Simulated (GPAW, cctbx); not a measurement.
# Structure factors of BiTe by PBE, LDA, revPBE and r²SCAN

BiTe in the cubic space group Fm3̄m, with a = 6.490 Å. The same cell was run with PBE, LDA, revPBE and r²SCAN in GPAW, and the bars show how far three structure factors of the conventional cell lie from those by PBE. The geometry is the one relaxed with PBE. Core electrons are frozen as in free atoms, for r²SCAN as in those by PBE.

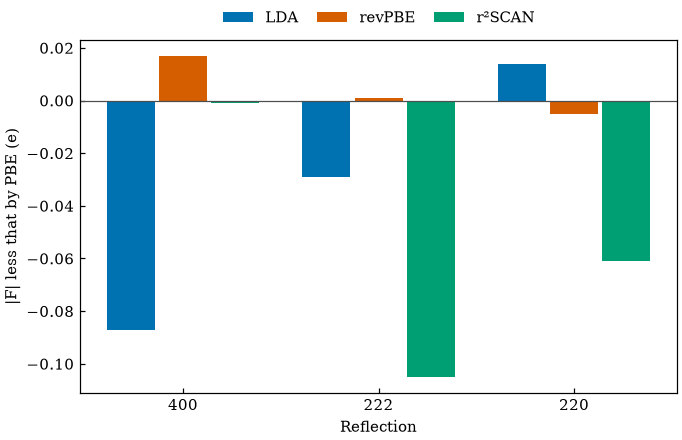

```
functional  F(400) (e)  F(222) (e)  F(220) (e)
       PBE     390.503     410.412     436.874
       LDA     390.416     410.383     436.888
    revPBE     390.520     410.413     436.869
    r²SCAN     390.502     410.307     436.813
```

The largest difference is −0.105 e, by r²SCAN on 222. For comparison, bonding itself changes |F| of 222 by −0.364 e with PBE, so the functional matters on that scale. The run says nothing on whether this crystal structure is the stable one.

Unless a measurement is named, the values are calculated.

Wall times of the underlying runs (BiTe), on shared hosts:

| program | run | level | atoms | k-mesh | cutoff | hardware | runs | wall time |
| --- | --- | --- | --- | --- | --- | --- | --- | --- |
| GPAW | SCF and density | PBE | 2 | 6×6×6 | 450 eV | 4 MPI ranks of Arm Neoverse N1 | 1 | 9.8 s |
| cctbx | structure factors | – | – | – | – | 1 thread of Arm Neoverse N1 | 4 | 0.46 to 0.51 s each |
| GPAW | SCF and density | LDA | 2 | 6×6×6 | 450 eV | 4 MPI ranks of Arm Neoverse N1 | 1 | 10 s |
| GPAW | SCF and density | revPBE | 2 | 6×6×6 | 450 eV | 4 MPI ranks of Arm Neoverse N1 | 1 | 9.8 s |
| GPAW | SCF and density | r2SCAN | 2 | 6×6×6 | 450 eV | 4 MPI ranks of Arm Neoverse N1 | 1 | 19 s |

Each time is that of one step. Some steps read the files of earlier runs, which need not all be listed here.
